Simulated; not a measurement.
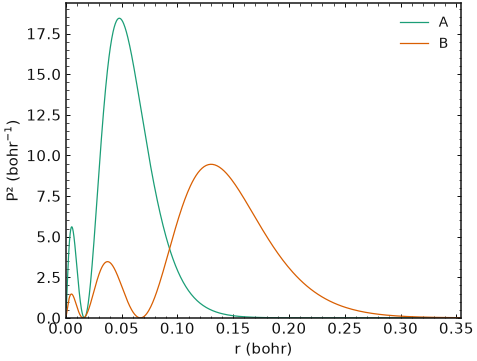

System: the uranium ion U⁸⁰⁺, configuration [Ne] 3s2. Method: Dirac Kohn-Sham, BLYP, spin-unpolarised, spherical densities, point nucleus; computed with the in-house radial solver.

The plot shows the radial probability densities P² (large components) of 2s and 3s.

**Which curve belongs to which orbital?**

A is 2s; B is 3s. 2s: outer maximum at 0.0482 bohr, ⟨r⟩ = 0.0558 bohr, 1 node, eigenvalue −29.25 keV; 3s: outer maximum at 0.130 bohr, ⟨r⟩ = 0.136 bohr, 2 nodes, eigenvalue −11.96 keV.

Time and hardware: the run behind this took 0.06 s of wall time on one thread (processor not recorded).
